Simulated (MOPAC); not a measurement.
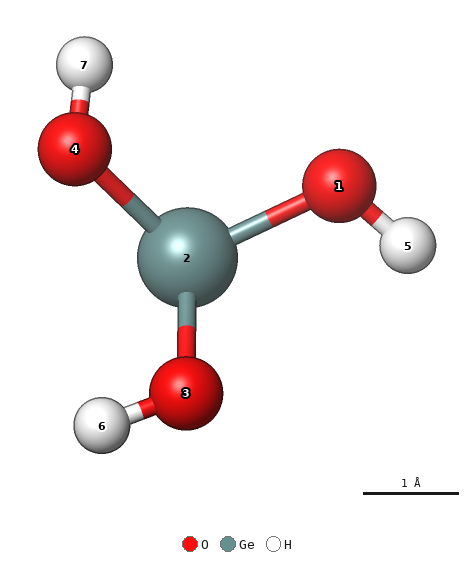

**Figure 1.** The input geometry (ball-and-stick view, seen at a tilt; atoms are numbered from 1 in the order of the input). Sticks mark near contacts.

Single-point calculation of GeH₃O₃

The run: single-point calculation of GeH₃O₃, multiplicity 2, SMILES [OH][Ge]([OH])[OH]. Method and program: PM3, unrestricted, COSMO solvent water (MOPAC 23.2.5).

The geometry comes from this level: PBE0-D4/def2-TZVP.

## The input (geh3o3.mop)
```
PM3 PL DOUBLET DISP 1SCF UHF EPS=78.4 AUX(PRECISION=6) THREADS=1
energy of GeH3O3

O    0.000000  1    0.000000  1    0.000000  1     0   0   0
Ge   1.777716  1    0.000000  1    0.000000  1     1   0   0
O    1.777613  1  106.686449  1    0.000000  1     2   1   0
O    1.777738  1  106.683940  1  113.747495  1     2   1   3
H    0.961801  1  112.615155  1   50.729944  1     1   2   3
H    0.961774  1  112.624719  1  164.445673  1     3   2   1
H    0.961760  1  112.622504  1   50.720753  1     4   2   1
```

## File mol.xyz
```
7
energy of GeH3O3
O     -1.386500     0.798200    -0.370800
Ge     0.328700     0.369000    -0.186000
O      0.588300     0.035800     1.540700
O      0.565000    -1.170000    -1.043900
H     -1.665900     1.479800     0.247600
H      1.412900    -0.430200     1.707700
H      0.218600    -1.150500    -1.940900
```

Hardware: 1 thread of Arm Neoverse N1, 16 GiB of memory available, shared host.

Launched with:
```bash
obabel mol.xyz -omopin -xk "PM3 PL DOUBLET DISP 1SCF UHF EPS=78.4 AUX(PRECISION=6) THREADS=1" -O geh3o3.mop
mopac geh3o3.mop
```

## What the program printed
```
MOPAC v23.2.5
PM3 CALCULATION RESULTS

 *  PM3        - The PM3 Hamiltonian to be used
 *  DOUBLET    - SPIN STATE DEFINED AS A DOUBLET
 *  UHF        - UNRESTRICTED HARTREE-FOCK CALCULATION
 *  EPS=78.4   - USE COSMO IMPLICIT SOLVATION MODEL
 *  1SCF       - DO 1 SCF AND THEN STOP
 *  THREADS=1  - MULTI-THREADING NOT USED
 *  AUX        - OUTPUT AUXILIARY INFORMATION
 *  DISP       - PRINT DISPERSION AND HYDROGEN BOND ENERGIES
 *  PL         - MONITOR CONVERGENCE IN DENSITY MATRIX
PM3 PL DOUBLET DISP 1SCF UHF EPS=78.4 AUX(PRECISION=6) THREADS=1
 energy of GeH3O3

  ATOM    CHEMICAL      BOND LENGTH      BOND ANGLE     TWIST ANGLE
 NUMBER    SYMBOL       (ANGSTROMS)      (DEGREES)       (DEGREES)
   (I)                     NA:I           NB:NA:I       NC:NB:NA:I       NA    NB    NC
     1       O          0.00000000  *    0.0000000  *    0.0000000  *     0     0     0
     2      Ge          1.77771600  *    0.0000000  *    0.0000000  *     1     0     0
     3       O          1.77761300  *  106.6864490  *    0.0000000  *     2     1     0
     4       O          1.77773800  *  106.6839400  *  113.7474950  *     2     1     3
     5       H          0.96180100  *  112.6151550  *   50.7299440  *     1     2     3
     6       H          0.96177400  *  112.6247190  *  164.4456730  *     3     2     1
     7       H          0.96176000  *  112.6225040  *   50.7207530  *     4     2     1

          CARTESIAN COORDINATES

    NO.       ATOM           X           Y           Z

     1         O          0.0000      0.0000      0.0000
     2        Ge          1.7777      0.0000      0.0000
     3         O          2.2881      1.7028      0.0000
     4         O          2.2881     -0.6858      1.5587
     5         H         -0.3699      0.5620     -0.6873
     6         H          3.2136      1.8116      0.2381
     7         H          1.8559     -1.5225      1.7540

           Empirical Formula: H3 O3 Ge  =     7 atoms

      MOLECULAR POINT GROUP   :   C3

 DOUBLET STATE CALCULATION

          UHF CALCULATION, NO. OF ALPHA ELECTRONS =   13
                           NO. OF BETA  ELECTRONS =   12
 ITERATION   1 PLS= 0.100E+01 0.000E+00 ENERGY     2839.494838 DELTAE 2739.4948377
 ITERATION   2 PLS= 0.240E+00 0.301E+00 ENERGY      -61.111912 DELTAE-2900.6067499
 ITERATION   3 PLS= 0.847E-01 0.807E-01 ENERGY     -139.385362 DELTAE  -78.2734495
 ITERATION   4 PLS= 0.433E-01 0.457E-01 ENERGY     -220.892502 DELTAE  -81.5071407
 ITERATION   5 PLS= 0.640E-02 0.940E-02 ENERGY     -176.506344 DELTAE   44.3861583
 ITERATION   6 PLS= 0.758E-02 0.164E-01 ENERGY     -178.210484 DELTAE   -1.7041399
 ITERATION   7 PLS= 0.732E-02 0.328E-02 ENERGY     -178.692593 DELTAE   -0.4821088
 ITERATION   8 PLS= 0.159E-02 0.505E-02 ENERGY     -178.572489 DELTAE    0.1201043
 ITERATION   9 PLS= 0.153E-02 0.335E-02 ENERGY     -178.594494 DELTAE   -0.0220058
 ITERATION  10 PLS= 0.117E-02 0.157E-02 ENERGY     -178.633103 DELTAE   -0.0386087
 ITERATION  11 PLS= 0.418E-03 0.205E-02 ENERGY     -178.612417 DELTAE    0.0206863
 ITERATION  12 PLS= 0.491E-03 0.334E-03 ENERGY     -178.613166 DELTAE   -0.0007493
 ITERATION  13 PLS= 0.325E-03 0.464E-03 ENERGY     -178.614497 DELTAE   -0.0013312
 ITERATION  14 PLS= 0.236E-03 0.860E-04 ENERGY     -178.614046 DELTAE    0.0004513
 ITERATION   1 PLS= 0.157E-03 0.188E-03 ENERGY     -186.403993 DELTAE -286.4039927
 ITERATION   2 PLS= 0.843E-02 0.936E-02 ENERGY     -186.942207 DELTAE   -0.5382138
 ITERATION   3 PLS= 0.330E-02 0.336E-02 ENERGY     -187.015302 DELTAE   -0.0730957
 ITERATION   4 PLS= 0.152E-02 0.142E-02 ENERGY     -187.043166 DELTAE   -0.0278641
 ITERATION   5 PLS= 0.607E-03 0.304E-03 ENERGY     -187.034057 DELTAE    0.0091091
 ITERATION   6 PLS= 0.469E-03 0.462E-03 ENERGY     -187.034656 DELTAE   -0.0005986
 ITERATION   7 PLS= 0.346E-03 0.304E-03 ENERGY     -187.039079 DELTAE   -0.0044235
 ITERATION   8 PLS= 0.168E-03 0.564E-03 ENERGY     -187.035628 DELTAE    0.0034510
 ITERATION   9 PLS= 0.526E-04 0.713E-04 ENERGY     -187.035647 DELTAE   -0.0000182

 -------------------------------------------------------------------------------
 PM3 PL DOUBLET DISP 1SCF UHF EPS=78.4 AUX(PRECISION=6) THREADS=1
 energy of GeH3O3

     1SCF WAS SPECIFIED, SO BFGS WAS NOT USED
     SCF FIELD WAS ACHIEVED

                              PM3 CALCULATION

          FINAL HEAT OF FORMATION =       -187.03566 KCAL/MOL =    -782.55718 KJ/MOL

          TOTAL ENERGY            =     -23470.56764 KCAL/MOL = ELECTRONIC ENERGY + CORE-CORE REPULSION + SOLVATION ENERGY
          ENERGY OF ATOMS         =      23283.53199 KCAL/MOL
                              SUM =       -187.03566 KCAL/MOL
          DISPERSION ENERGY       =          0.00000 KCAL/MOL
                              SUM =       -187.03566 KCAL/MOL = FINAL HEAT OF FORMATION

          VAN DER WAALS AREA      =        103.92 SQUARE ANGSTROMS

          TOTAL ENERGY            =      -1017.78014 EV
          ELECTRONIC ENERGY       =       -779.05203 EV
          CORE-CORE REPULSION     =       -238.72811 EV

          DIELECTRIC ENERGY       =         -0.39513 EV
          COSMO AREA              =        103.92 SQUARE ANGSTROMS
          COSMO VOLUME            =         90.05 CUBIC ANGSTROMS

          IONIZATION POTENTIAL    =          8.867053 EV
          ALPHA SOMO LUMO (EV)    =         -8.867  0.498
          BETA  SOMO LUMO (EV)    =        -11.690 -1.114
          NO. OF ALPHA ELECTRONS  =         13
          NO. OF BETA  ELECTRONS  =         12
          MOLECULAR WEIGHT        =        123.6119         POINT GROUP:  C3

          MOLECULAR DIMENSIONS (Angstroms)

            Atom       Atom       Distance
            H     7    H     5     3.90632
            H     6    O     1     3.55518
           Ge     2    O     3     0.71620

          SCF CALCULATIONS        =          2

          WALL-CLOCK TIME         =      0.051 SECONDS
          COMPUTATION TIME        =      0.018 SECONDS

  ATOM    CHEMICAL      BOND LENGTH      BOND ANGLE     TWIST ANGLE
 NUMBER    SYMBOL       (ANGSTROMS)      (DEGREES)       (DEGREES)
   (I)                     NA:I           NB:NA:I       NC:NB:NA:I       NA    NB    NC
     1       O          0.00000000  *    0.0000000  *    0.0000000  *     0     0     0
     2      Ge          1.77771600  *    0.0000000  *    0.0000000  *     1     0     0
     3       O          1.77761300  *  106.6864490  *    0.0000000  *     2     1     0
     4       O          1.77773800  *  106.6839400  *  113.7474950  *     2     1     3
     5       H          0.96180100  *  112.6151550  *   50.7299440  *     1     2     3
     6       H          0.96177400  *  112.6247190  *  164.4456730  *     3     2     1
     7       H          0.96176000  *  112.6225040  *   50.7207530  *     4     2     1

                             CARTESIAN COORDINATES

   1    O        0.000000000     0.000000000     0.000000000
   2   Ge        1.777716000     0.000000000     0.000000000
   3    O        2.288129091     1.702758484     0.000000000
   4    O        2.288090413    -0.685769421     1.558714424
   5    H       -0.369850478     0.561985982    -0.687345287
   6    H        3.213598484     1.811596173     0.238054592
   7    H        1.855917757    -1.522462600     1.754043933

           Empirical Formula: H3 O3 Ge  =     7 atoms

      MOLECULAR POINT GROUP   :   C3

          ALPHA EIGENVALUES
 -35.39963 -35.39570 -35.22392 -16.99479 -16.59528 -16.59135 -14.97434 -13.44386
 -13.04419 -13.04225 -11.99414 -11.99178  -8.86705   0.49752   0.50093   2.13111
   5.24278   5.38104   5.38613

           BETA EIGENVALUES
 -35.35610 -35.35213 -35.27703 -17.18176 -16.51868 -16.51466 -14.11490 -12.74976
 -12.69332 -12.69144 -11.69233 -11.68998  -1.11407   1.02183   1.02529   1.51701
   5.19617   5.40195   5.40699

              NET ATOMIC CHARGES AND DIPOLE CONTRIBUTIONS

  ATOM NO.   TYPE          CHARGE      No. of ELECS.   s-Pop       p-Pop
    1          O          -0.498022        6.4980     1.78393     4.71410
    2         Ge           0.781310        3.2187     0.97073     2.24796
    3          O          -0.498042        6.4980     1.78390     4.71414
    4          O          -0.497994        6.4980     1.78392     4.71407
    5          H           0.237812        0.7622     0.76219
    6          H           0.237398        0.7626     0.76260
    7          H           0.237538        0.7625     0.76246
 DIPOLE           X         Y         Z       TOTAL
 POINT-CHG.     1.084    -1.462    -2.241     2.887
 HYBRID        -0.248     0.334     0.513     0.661
 SUM            0.836    -1.128    -1.728     2.226

          ATOMIC ORBITAL ELECTRON POPULATIONS

     Atom    s        px        py        pz
    1  O   1.78393   1.39238   1.72213   1.59959
    2 Ge   0.97073   0.68781   0.72441   0.83574
    3  O   1.78390   1.35635   1.46490   1.89289
    4  O   1.78392   1.75266   1.44170   1.51971
    5  H   0.76219
    6  H   0.76260
    7  H   0.76246

                    (SZ)    =    0.500000
                    (S**2)  =    0.754846

          ATOMIC ORBITAL SPIN POPULATIONS

    Atom   Total    s     px     py     pz
         Atomic
    1  O  0.0832 -0.002  0.024  0.010  0.050
    2 Ge  0.7629  0.200  0.080  0.144  0.339
    3  O  0.0831 -0.002  0.015  0.036  0.033
    4  O  0.0830 -0.002  0.003  0.022  0.060
    5  H -0.0040 -0.004
    6  H -0.0040 -0.004
    7  H -0.0040 -0.004

 *                    *
 * JOB ENDED NORMALLY *
 *                    *

 TOTAL JOB TIME:             0.07 SECONDS

 == MOPAC DONE ==
```

## Results in brief

- outcome: converged
- total energy: −37.402730 hartree
- dispersion energy: 0.000000 hartree
- heat of formation: −187.04 kcal/mol
- basis functions: 19
- ⟨S²⟩: 0.755
- dipole moment: 2.23 D
- peak memory: 0.12 GiB

## Remarks

MOPAC's energies along a path are heats of formation.
